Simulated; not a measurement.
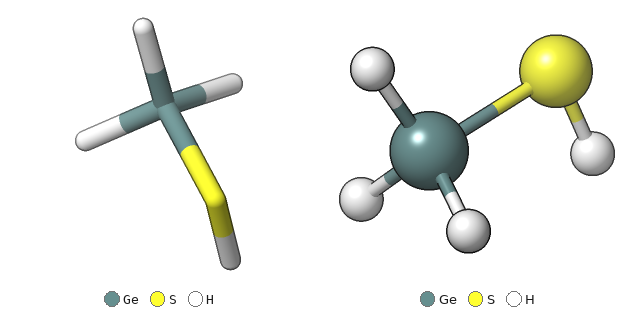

Two views of one molecule.

The geometry was computed by an optimisation with PBE0-D4/def2-TZVP.

Identify the structure.

Formula GeH₄S. This geometry has Cs symmetry. Coordination: 1 Ge tetrahedral; 1 S bent.

More results for the same structure follow; atom numbers are the same in all pictures, views and colours differ.

## Electronic properties

Properties computed with RKS PBE0-D4/def2-TZVPP.

Predict the main results.

- HOMO energy (Kohn–Sham orbital): −7.32 eV
- LUMO energy (Kohn–Sham orbital): 0.01 eV
- HOMO–LUMO gap: 7.33 eV

## Dipole moment

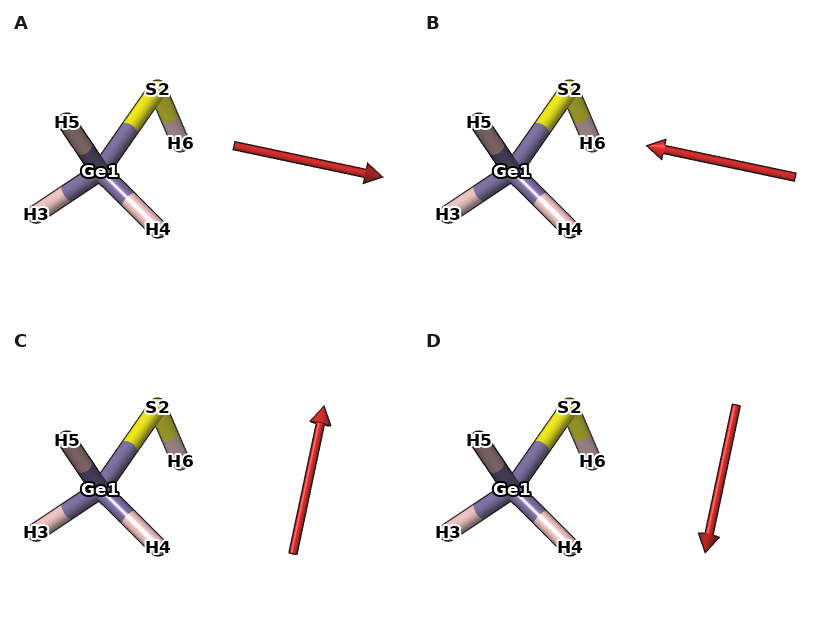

The same molecule four times, each with an arrow. Level of theory: RKS PBE0-D4/def2-TZVP.

> Which arrow points along the dipole moment, from the negative to the positive end?

D. The dipole moment is 1.31 D; it points from the side of S2 to the side of H3, H4 (the outermost atoms at the two ends).

## Vibrations

Harmonic vibrations computed with RKS PBE0-D4/def2-TZVP at a stationary point of the same level.

> List the wavenumbers.

12 modes: 159, 409, 507, 569, 783, 836, 869, 885, 2156, 2158, 2184, 2714 cm⁻¹.

Wall times with 6 atoms in the input: PBE0-D4/def2-TZVPP, 0.5 s; PBE0-D4/def2-TZVP relaxation, 2.2 s; PBE0-D4/def2-TZVP vibrational analysis, 12 s. They ran on 8 threads of Arm Neoverse V2. Launch command: `dft run in.yaml --threads 8 --pin off --events-out ev --progress --plain --max-ram 19148MiB`. This isn't a like-for-like benchmark. The hosts were shared, so the times are rough. The program was a development build.
